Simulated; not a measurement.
**SnH5CBr3N2 (CH(NH2)2SnBr3): converging the G0W0 gap**

How do accuracy and time trade against each other in G0W0 on SnH5CBr3N2 (CH(NH2)2SnBr3)?

Calculated with an electronic-structure code; G0W0 on PBE, plane waves, PAW.

The structure was built from a prototype and need not be the compound's stable phase.

## Step 1: The starting structure

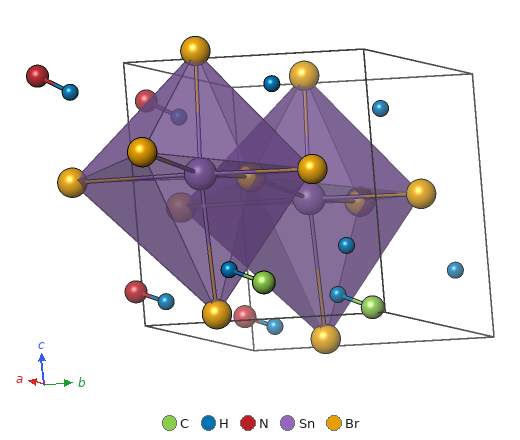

The cell as given, slightly off an axis (carbon green, hydrogen blue, nitrogen red, tin purple, bromine orange). 2×1×1 cells are drawn. Bonds to atoms that aren't drawn are left out. Some periodic images of atoms are drawn too.

The structure was relaxed with PBE-D3(BJ). The runs that relaxed it are not among those shown. The default PAW set here is soft_2. Its files were made with PBE.

## Step 2: 222 empty bands, screening to 60 eV

G0W0 replaces the xc potential by the self-energy, built once from these orbitals. Only a window of levels is corrected, while the sums run over the empty bands that the input names.

Contents of input.yaml:

```yaml
crystal:
  lattice:
    - [5.9650402997, 0.0139485565, 0.4905424432]
    - [0.0139485565, 5.9770895952, -0.0193469738]
    - [0.4905424432, -0.0193469738, 5.9655557176]
  atoms:
    - { symbol: C, position: [-0.0224595485, 0.9395827893, 0.0243059134] }
    - { symbol: H, position: [-0.0794076576, 0.7749073919, 0.086559174] }
    - { symbol: "N", position: [0.8798313547, 0.0279401068, 0.8647150535] }
    - { symbol: "N", position: [0.138742556, 0.0349695132, 0.1145529407] }
    - { symbol: H, position: [0.7573282442, 0.9427134544, -0.1998994836] }
    - { symbol: H, position: [0.2094024073, 0.9552630306, 0.2365187075] }
    - { symbol: H, position: [0.9273978723, 0.1788159711, 0.7913101401] }
    - { symbol: H, position: [0.207232286, 0.1868091371, 1.0627159899] }
    - { symbol: Sn, position: [0.4927506775, 0.4988571491, 0.5053532406] }
    - { symbol: Br, position: [0.4646301024, 0.5073658856, -0.0255486707] }
    - { symbol: Br, position: [0.4985847295, -0.03278435, 0.498851885] }
    - { symbol: Br, position: [0.0248636346, 0.5004252111, 0.5377023858] }
kpoints:
  mp_grid: { grid: [4, 4, 4] }
hamiltonian:
  xc: pbe
scf:
  occupations: { method: fixed }
gw:
  n_empty_bands: 222
  ecut_chi: 60
  qp_bands: [v4, c4]
  qp_kpoints: band_edges
  screening: { model: contour_deformation }
```

Started as:

```
$ dft run input.yaml --threads 3 --pin off --max-ram 92160MiB --backend cuda --events-out ev --progress --plain --runs-dir out --devices 1 --max-vram 13GiB  # rebuilt from the run's record
```

Numbers of over 12 decimals in the logs are rounded to 6 here.

The log of the run:

```text
GPUs: using 1 of 1 available (devices: 1).
Engine: dft, x86_64-unknown-linux-gnu
Pseudopotentials: kind: paw
Pseudopotential: C, paw, valence charge 4, recommended cutoff 420 eV (normal), C.paw
Pseudopotential: H, paw, valence charge 1, recommended cutoff 420 eV (normal), H.paw
Pseudopotential: N, paw, valence charge 5, recommended cutoff 420 eV (normal), N.paw
Pseudopotential: Sn, paw, valence charge 14, recommended cutoff 420 eV (normal), Sn.paw
Pseudopotential: Br, paw, valence charge 7, recommended cutoff 420 eV (normal), Br.paw
Functional definition: PBE
  parameter kappa = 0.804
  parameter beta = 0.066725
  exchange = pbe_x(kappa = kappa, mu = beta*pi^2/3)
  correlation = pbe_c(beta = beta)
device memory: the entry about to start is reckoned to put 2.9 GiB on a device that reports 42.9 GiB free (of which the cap on the GPU budget leaves the run 13.0 GiB)
GPU FFT provider: cuFFT
GPU libraries: cuBLAS 13.8.2, cuFFT 12.4.0, cuSOLVER 12.3.4
Crystal: 12 atoms, lattice volume = 211.251 Å³
Basis set: ecut = 420 eV, 4089 PW (Γ)
Bands: 39, of which v1, the nominal top of the filled ones, is band 27 counted from 1 (26 counted from 0)
Symmetry: 1 space group operations
Space group: P1 (ITA 1), of the structure as read, at distance tolerance 6.0e-5 Å
k-points: 36 of 64 (time reversal used)
Non-local potential: C, projectors of the file, l = 0: 2, l = 1: 2, l = 2: 1
Non-local potential: H, projectors of the file, l = 0: 2, l = 1: 1
Non-local potential: N, projectors of the file, l = 0: 2, l = 1: 2, l = 2: 1
Non-local potential: Sn, projectors of the file, l = 0: 2, l = 1: 2, l = 2: 2, l = 3: 2
Non-local potential: Br, projectors of the file, l = 0: 2, l = 1: 2, l = 2: 2
PAW form: soft (Blöchl's): semilocal exchange-correlation on the pseudo side does not see the compensation charge
PAW one-centre angular grid: C, 110 points (default); XC on 64 Gauss nodes
PAW one-centre angular grid: H, 110 points (default); XC on 64 Gauss nodes
PAW one-centre angular grid: N, 110 points (default); XC on 64 Gauss nodes
PAW one-centre angular grid: Sn, 590 points (default); XC on 64 Gauss nodes
PAW one-centre angular grid: Br, 110 points (default); XC on 64 Gauss nodes
Initial density: superposition of atomic densities (neutral atoms: chi_scale 0, normalization atom), corrected by the library's trained network
Initial wavefunctions: pseudopotential atomic-orbital guess
GPU buffer pool allocated for 81000 grid points (all kernels)
GPU transforms: local potential and band sums: pruned to the plane-wave sphere, on 45×40×45
Functional: x = pbe(κ = 0.804, μ = 0.219515), c = pbe(β = 0.066725)
SCF iter   1: F=—  HF=-15477.667119 eV  |F-HF|=—  |Δ(HF+E_count)|=         —  Δρ=3.08e-3  dr2=3.24e-2  ethr=1.77e-3  ⟨swp⟩=5.0  Hψ=5387  notcnv=0  defer=353
preconditioner: auto → Resta (q_TF=auto, 2.173 Å⁻¹)  ε∞=2.9  [insulator: Δε(μ)=1.433 eV  Ē_g=11.844 eV  n_scr=32 (ndim 8)  ℏωp=16.2 eV  f_vac=0.075  ε∞_Penn≈2.9]
SCF iter   2: F=—  HF=-15477.659297 eV  |F-HF|=—  |Δ(HF+E_count)|=   7.82e-3  Δρ=1.42e-3  dr2=7.31e-3  ethr=6.01e-5  ⟨swp⟩=2.1  Hψ=2282  notcnv=0  defer=360
SCF iter   3: F=—  HF=-15477.657091 eV  |F-HF|=—  |Δ(HF+E_count)|=   2.21e-3  Δρ=4.22e-4  dr2=8.50e-4  ethr=1.35e-5  ⟨swp⟩=2.1  Hψ=1830  notcnv=0  defer=360
SCF iter   4: F=—  HF=-15477.656990 eV  |F-HF|=—  |Δ(HF+E_count)|=   1.01e-4  Δρ=2.29e-4  dr2=1.14e-4  ethr=1.57e-6  ⟨swp⟩=2.0  Hψ=2009  notcnv=0  defer=360
SCF iter   5: F=—  HF=-15477.656998 eV  |F-HF|=—  |Δ(HF+E_count)|=   7.59e-6  Δρ=1.04e-4  dr2=2.42e-5  ethr=2.11e-7  ⟨swp⟩=2.0  Hψ=1819  notcnv=0  defer=322
SCF iter   6: F=—  HF=-15477.657000 eV  |F-HF|=—  |Δ(HF+E_count)|=   2.46e-6  Δρ=2.87e-5  dr2=1.95e-6  ethr=4.49e-8  ⟨swp⟩=2.0  Hψ=1862  notcnv=0  defer=271
SCF iter   7: F=—  HF=-15477.657002 eV  |F-HF|=—  |Δ(HF+E_count)|=   1.48e-6  Δρ=1.43e-5  dr2=4.53e-7  ethr=3.62e-9  ⟨swp⟩=2.0  Hψ=1922  notcnv=0  defer=271
SCF iter   8: F=-15477.657002 eV  HF=-15477.657002 eV  |F-HF|=4.43e-8  |Δ(HF+E_count)|=   1.55e-7  Δρ=4.29e-6  dr2=4.27e-8  ethr=1.85e-10  ⟨swp⟩=11.7  Hψ=8618  notcnv=0
SCF 1 converged in 8 iterations: F = -15477.657002 eV  dr2 = 4.27e-8
  greatest PAW one-centre occupation: 0.992 electrons in one spin orbital (limit 2), on the Sn atom at site 8 (counted from 0), in its partial waves of l = 2
device memory: the entry about to start is reckoned to put 3.7 GiB (of the 3.9 GiB reckoned in all, the device holds 0.2 GiB already) on a device that reports 45.7 GiB free (of which the cap on the GPU budget leaves the run 12.9 GiB)
NSCF: frozen V_eff on 36 k-points
the band table was solved once the SCF had ended and its energy, with any forces and stress, was formed, with the checks that follow a solve (6161 applications of the Hamiltonian). They found nothing against the state; the energy, forces and stress were not computed again (output.eigenvalues in the input reference)
device memory: the entry about to start is reckoned to put 5.4 GiB on a device that reports 43.4 GiB free (of which the cap on the GPU budget leaves the run 13.0 GiB)
NSCF: frozen V_eff on 36 k-points
G₀W₀ screening: q 1/36
[... further progress lines ...]
SCF converged after 8 iterations
Free energy (F): -15477.657002 eV
Harris-Foulkes:  -15477.657002 eV  (|F-HF|=4.43e-8)
Internal energy: -15477.657002 eV  (E = F + TS)
E sigma→0 (E₀):  -15477.657002 eV
Fermi energy:    2.841158 eV
--- Per-component energies (eV) ---
  E_band       = -393.469966
  E_kinetic    = 1006.961707
  E_local      = -3212.143039  (includes V_loc(G=0)·N_el)
  E_nonlocal   = 305.937383
  E_hartree    = 1305.855888
  E_xc         = -1386.237685
  E_vxc        = -672.192983  (∫ρ·V_xc dr)
  E_paw        = -11230.635711  (= ΣΔE_a)
  E_vpaw       = -433.741579  (= ΣTr[D̂ρ^β])
  E_aug_tail   = -0.006171  (compensation charges beyond the density's cutoff)
  E_ewald      = -2267.389374
  E_smearing   = -0.000000  (= −TS)
  E_closure    = 0.000000  (closes the sum)
  Σ components = -15477.657002   (vs F -15477.657002, Δ=0.00e0)
--- Band table (eV; the first three rows and the last of 36) ---
  k-point 0: bands = [... 23 lower, 0.7606, 0.8052, 0.8330, 1.2104, 5.6842, 6.6362, 7.5596, 8.1428, ... 8 higher]
  k-point 1: bands = [... 23 lower, 0.6953, 0.7825, 0.8817, 1.1957, 5.7128, 6.3835, 7.1089, 7.7228, ... 8 higher]
  k-point 2: bands = [... 23 lower, 0.6872, 0.7693, 0.9155, 1.5100, 5.0837, 5.7311, 7.4475, 7.7520, ... 8 higher]
  k-point 35: bands = [... 23 lower, 1.0324, 1.1544, 1.2146, 2.8412, 4.2530, 4.4542, 4.6460, 5.7055, ... 8 higher]
--- G₀W₀: contour deformation, 6 samples at zero and on the imaginary axis and 3 off it, 64 q-points, 222 empty bands' worth ---
  eigenvalues of the whole cell's RPA ε∞ on this k-mesh (on a slab, of 1 + 4πα/V) = 4.5608, 5.8015, 6.0903; static W/v taken at q = 0 is 0.183209
  gw.qp_kpoints: band_edges: 23 of 36 stored k-points solved, in 2 passes; an edge of the gap read off the rows below is read off those points alone
    valence top: of the k-points left out ik 15 came nearest to being solved in a further pass, in band 27 (counted from 1, as in the quasiparticle table): it holds the edge there only if its correction is more favourable than any solved in that band by at least 1.243 eV; those differ by 0.448 eV
    conduction bottom: of the k-points left out ik 15 came nearest to being solved in a further pass, in band 28 (counted from 1, as in the quasiparticle table): it holds the edge there only if its correction is more favourable than any solved in that band by at least 1.407 eV; those differ by 1.265 eV
  `?` marks the rows in doubt; gw_qp.tsv's column doubts and the gw_qp event give each row's grounds
    ik  band        ε_KS         Σx   Σc(E_QP)       V_xc       Z   E_QP_lin       E_QP  E_QP is
     0    24      0.7606   -19.2310     3.0275   -15.3869  0.7342    -0.0813    -0.0561  root
     0    25      0.8052   -19.1769     3.1083   -15.2102  0.7323    -0.0823    -0.0532  root
     0    26      0.8330   -19.1861     3.0826   -15.2487  0.7337    -0.0499    -0.0217  root
     0    27      1.2104   -19.3306     2.8810   -15.6822  0.7372     0.4216     0.4429  root
     0    28      5.6842    -8.6782    -3.7570   -14.1912  0.7758     7.5303     7.4402  root
     0    29      6.6362    -4.9388    -3.4916    -8.9746  0.8025     7.1877     7.1803  root
     0    30      7.5596    -7.7978    -4.0176   -12.4252  0.7361     8.1968     8.1694  root
     0    31      8.1428    -9.5677    -4.4523   -14.7326  0.6768     8.8637     8.8553  root
     2    24      0.6872   -19.0595     3.0919   -15.1045  0.7330    -0.2053    -0.1759  root
     2    25      0.7693   -19.0989     3.0687   -15.1902  0.7318    -0.0986    -0.0707  root
     2    26      0.9155   -19.4464     3.0848   -15.5353  0.7368     0.0640     0.0891  root
     2    27      1.5100   -18.4410     1.9088   -16.0301  0.7494     1.0005     1.0079  root
     2    28      5.0837    -8.6948    -3.2722   -12.5577  0.7674     5.6842     5.6743  root
     2    29      5.7311    -8.9696    -3.7933   -14.5724  0.7738     7.6383     7.5406  root
     2    30      7.4475    -7.5305    -3.8975   -12.0595  0.7453     8.1010     8.0789  root
     2    31      7.7520    -8.1844    -4.0569   -12.9218  0.7306     8.4598     8.4326  root
     5    24      0.6915   -19.0803     3.0317   -15.2192  0.7332    -0.1647    -0.1380  root
     5    25      0.8402   -19.4347     3.0900   -15.5248  0.7364    -0.0045     0.0203  root
     5    26      0.9554   -19.2644     3.0447   -15.3745  0.7359     0.0833     0.1101  root
     5    27      1.7463   -18.0588     1.6840   -15.9114  0.7534     1.2770     1.2829  root
     5    28      4.8856    -8.5193    -3.2109   -12.2944  0.7707     5.4582     5.4498  root
     5    29      5.7597    -9.0835    -3.8058   -14.7210  0.7728     7.6923     7.5913  root ?
     5    30      6.2612    -9.0948    -3.6025   -13.3367  0.7460     6.9191     6.9006  root
     5    31      7.3076    -7.7658    -3.8516   -12.2447  0.7468     7.9541     7.9349  root
     7    24      0.7079   -18.8985     3.1260   -14.8804  0.7319    -0.2162    -0.1842  root
[...]
7    29      5.8362    -9.2152    -3.8631   -14.9572  0.7712     7.8239     7.7150  root ?
[...]
8    29      5.8043    -9.1453    -3.8232   -14.7830  0.7712     7.7189     7.6187  root ?
[...]
9    30      5.7951    -9.2118    -3.8273   -14.9018  0.7717     7.7635     7.6579  root ?
[...]
33    30      5.7772    -9.1729    -3.8173   -14.8411  0.7720     7.7319     7.6281  root ?
[...]
35    24      1.0324   -19.5562     2.9808   -15.7643  0.7400     0.1983     0.2214  root
    35    25      1.1544   -19.5262     3.0093   -15.6879  0.7387     0.3009     0.3254  root
    35    26      1.2146   -19.3613     2.9318   -15.6240  0.7383     0.3860     0.4091  root
    35    27      2.8412   -16.6060     0.8393   -15.4474  0.7681     2.5200     2.5219  root
    35    28      4.2530    -7.7482    -3.1181   -11.3574  0.7787     4.7497     4.7441  root
    35    29      4.4542    -8.2508    -3.1109   -11.8815  0.7776     4.9804     4.9740  root
    35    30      4.6460    -8.9516    -3.1053   -12.6311  0.7780     5.2283     5.2202  root
    35    31      5.7055    -8.9651    -3.8000   -14.5817  0.7734     7.6205     7.5222  root
```

The job ended after 64 s (1 × NVIDIA H100 80GB HBM3 (shared by 6 runs) with 3 threads of AMD EPYC 7R13 (Zen 3), shared host; peak memory 2.1 GiB).

This step gave:

| Item | Value |
| --- | --- |
| bands summed | 249 |
| RPA ε∞ on this mesh (eigenvalues) | 4.561, 5.801, 6.090 |
| plane waves in the screening matrix | 223 |
| q-points in the mesh | 64 |
| G0W0 gap on the mesh | 2.222 eV |
| k of the valence top | -0.5, -0.5, -0.5 |
| k of the conduction bottom | -0.5, -0.5, -0.5 |
| starting gap on the mesh | 1.412 eV |
| Z at the valence top | 0.7681 |
| Z at the conduction bottom | 0.7787 |
| least direct G0W0 gap on the computed points | 2.222 eV |

The gap on the mesh goes from 1.41 eV to 2.22 eV, a correction of +0.81 eV. Between the two edge states, bare exchange in place of the xc potential would open the gap by 4.77 eV, and correlation takes back 3.96 eV.

## Step 3: 881 empty bands, screening to 150 eV

Bands and screening cutoff are moved together, since each hides the error of the other.

Edit input.yaml of step 2 so:

```diff
@@ -25,4 +25,4 @@
 gw:
-  n_empty_bands: 222
-  ecut_chi: 60
+  n_empty_bands: 881
+  ecut_chi: 150.0
   qp_bands: [v4, c4]
```

The log of the run:

```text
GPUs: using 1 of 1 available (devices: 1).
[...]
GPU FFT provider: cuFFT
GPU libraries: cuBLAS 13.8.2, cuFFT 12.4.0, cuSOLVER 12.3.4
Crystal: 12 atoms, lattice volume = 211.251 Å³
Basis set: ecut = 420 eV, 4089 PW (Γ)
Bands: 39, of which v1, the nominal top of the filled ones, is band 27 counted from 1 (26 counted from 0)
[... 1 set-up line as in the run before ...]
[...]
k-points: 36 of 64 (time reversal used)
[...]
GPU buffer pool allocated for 81000 grid points (all kernels)
[...]
SCF iter   1: F=—  HF=-15477.667119 eV  |F-HF|=—  |Δ(HF+E_count)|=         —  Δρ=3.08e-3  dr2=3.24e-2  ethr=1.77e-3  ⟨swp⟩=5.0  Hψ=5387  notcnv=0  defer=353
[...]
SCF iter   8: F=-15477.657002 eV  HF=-15477.657002 eV  |F-HF|=4.43e-8  |Δ(HF+E_count)|=   1.55e-7  Δρ=4.29e-6  dr2=4.27e-8  ethr=1.85e-10  ⟨swp⟩=11.7  Hψ=8618  notcnv=0
SCF 1 converged in 8 iterations: F = -15477.657002 eV  dr2 = 4.27e-8
[...]
NSCF: frozen V_eff on 36 k-points
[...]
G₀W₀ screening: q 1/36
[... further progress lines ...]
SCF converged after 8 iterations
Free energy (F): -15477.657002 eV
[...]
Internal energy: -15477.657002 eV  (E = F + TS)
E sigma→0 (E₀):  -15477.657002 eV
Fermi energy:    2.841158 eV
[...]
--- Band table (eV; the first three rows and the last of 36) ---
  k-point 0: bands = [... 23 lower, 0.7606, 0.8052, 0.8330, 1.2104, 5.6842, 6.6362, 7.5596, 8.1428, ... 8 higher]
  k-point 1: bands = [... 23 lower, 0.6953, 0.7825, 0.8817, 1.1957, 5.7128, 6.3835, 7.1089, 7.7228, ... 8 higher]
  k-point 2: bands = [... 23 lower, 0.6872, 0.7693, 0.9155, 1.5100, 5.0837, 5.7311, 7.4475, 7.7520, ... 8 higher]
  k-point 35: bands = [... 23 lower, 1.0324, 1.1544, 1.2146, 2.8412, 4.2530, 4.4542, 4.6460, 5.7055, ... 8 higher]
[...]
0    24      0.7606   -19.2310     2.6592   -15.3869  0.7293    -0.4880    -0.4243  root
     0    25      0.8052   -19.1769     2.7494   -15.2102  0.7276    -0.4830    -0.4122  root
     0    26      0.8330   -19.1861     2.7213   -15.2487  0.7289    -0.4520    -0.3830  root
     0    27      1.2104   -19.3306     2.4943   -15.6822  0.7321    -0.0020     0.0562  root
     0    28      5.6842    -8.6782    -4.2250   -14.1912  0.7672     7.0349     6.9722  root
     0    29      6.6362    -4.9388    -3.6500    -8.9746  0.8002     7.0253     7.0219  root
     0    30      7.5596    -7.7978    -4.3215   -12.4252  0.7244     7.8719     7.8655  root
     0    31      8.1428    -9.5677    -4.8539   -14.7326  0.6750     8.4607     8.4537  root
[...]
35    28      4.2530    -7.7482    -3.3925   -11.3574  0.7770     4.4707     4.4697  root
    35    29      4.4542    -8.2508    -3.4060   -11.8815  0.7756     4.6800     4.6789  root
    35    30      4.6460    -8.9516    -3.4429   -12.6311  0.7754     4.8838     4.8826  root
    35    31      5.7055    -8.9651    -4.2916   -14.5817  0.7646     7.1023     7.0305  root
```

Elapsed: 6.7 min, on 1 × NVIDIA H100 80GB HBM3 (shared by 6 runs) with 3 threads; peak memory 9 GiB.

Numbers from this step:

```yaml
bands_summed: 908
rpa_eps_infinity_on_this_mesh_eigenvalues: 4.542, 5.764, 6.053
plane_waves_in_the_screening_matrix: 873
q_points_in_the_mesh: 64
g0w0_gap_on_the_mesh: 2.413 eV
k_of_the_valence_top: -0.5, -0.5, -0.5
k_of_the_conduction_bottom: -0.5, -0.5, -0.5
starting_gap_on_the_mesh: 1.412 eV
z_at_the_valence_top: 0.7634
z_at_the_conduction_bottom: 0.7770
least_direct_g0w0_gap_on_the_computed_points: 2.413 eV
```

Against the run with 4×4×4 mesh, 222 empty bands, screening to 60 eV, the gap moves by +0.19 eV.

## Step 4: The runs together

Times are wall times on 1 × NVIDIA H100 80GB HBM3 (shared by 6 runs) with 3 threads of AMD EPYC 7R13 (Zen 3), shared host, good to a factor of about two.

| mesh | files | frequency | bands summed | cutoff (eV) | start (eV) | G0W0 (eV) | time | host memory (GiB) |
| --- | --- | --- | --- | --- | --- | --- | --- | --- |
| 4×4×4 | default PAW | contour deformation | 249 | 60 | 1.412 | 2.222 | 64 s | 2.1 |
| 4×4×4 | default PAW | contour deformation | 908 | 150 | 1.412 | 2.413 | 6.7 min | 9.0 |

How the two edges are built up, in eV (the quasiparticle level is the starting level plus Σx plus Σc less Vxc):

| run | edge | start | Σx | Σc | Vxc | Z | QP |
| --- | --- | --- | --- | --- | --- | --- | --- |
| 249 bands | valence top | 2.84 | -16.61 | 0.84 | -15.45 | 0.77 | 2.52 |
| 249 bands | conduction bottom | 4.25 | -7.75 | -3.12 | -11.36 | 0.78 | 4.74 |
| 908 bands | valence top | 2.84 | -16.61 | 0.37 | -15.45 | 0.76 | 2.06 |
| 908 bands | conduction bottom | 4.25 | -7.75 | -3.39 | -11.36 | 0.78 | 4.47 |

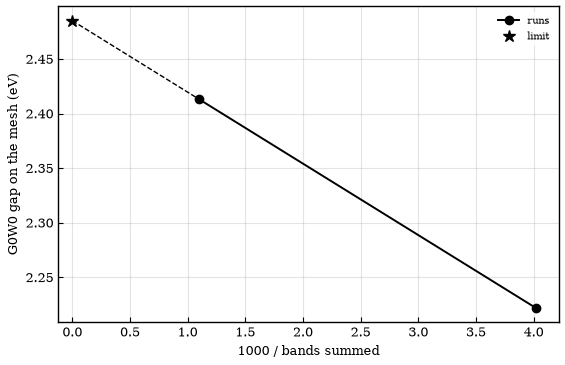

The gap against one over the number of bands; the dashed line carries the two highest rungs to the limit.

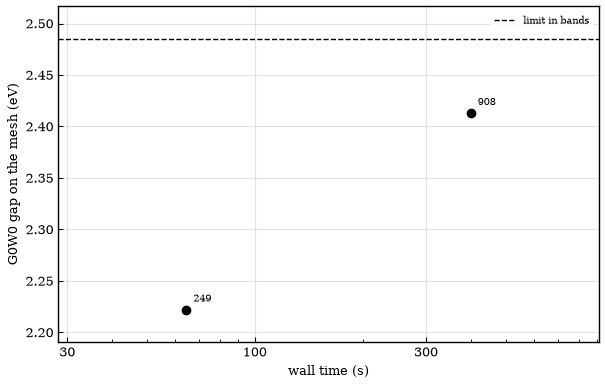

Result against wall time.

## Step 5: Outcome

```json
{
 "249 bands, 60 eV": "2.222 eV",
 "908 bands, 150 eV": "2.413 eV",
 "estimated limit in bands and cutoff": "2.49 eV",
 "mesh and start": "4×4×4, PBE"
}
```

**Reading.** A line in one over the bands through the two rungs gives 2.49 eV, +0.07 eV from the top rung; with two points alone it is an unchecked estimate. The rungs stand 0.26 eV (249 bands) and 0.07 eV (908 bands) from it. From 249 to 908 bands the gap moves by +0.19 eV while the time grows 6.2-fold. Σc changes by −0.47 eV at the valence top and −0.27 eV at the conduction bottom, so the levels themselves move more than the gap between them. The many-body steps are scalar-relativistic: spin-orbit coupling is not in them.

[Paths, hosts, dates, memory and timing lines, banners, echoed tables and standing remarks are left out of the program output.]

[Logs are printed without paths, hosts, clocks, repeated set-up lines and the standing remarks that a program may print on its own settings, such as how far it seeks lower states.]

[Runs of the session that timed out or met a known fault of the program may be left out.]

[Cells called generated may have been cut or substituted from an entry of the Crystallography Open Database or the Materials Project.]

[Hosts, paths, dates, database ids (printed as entryN), source tags and the programs' standing remarks are cut or masked in the printed files.]
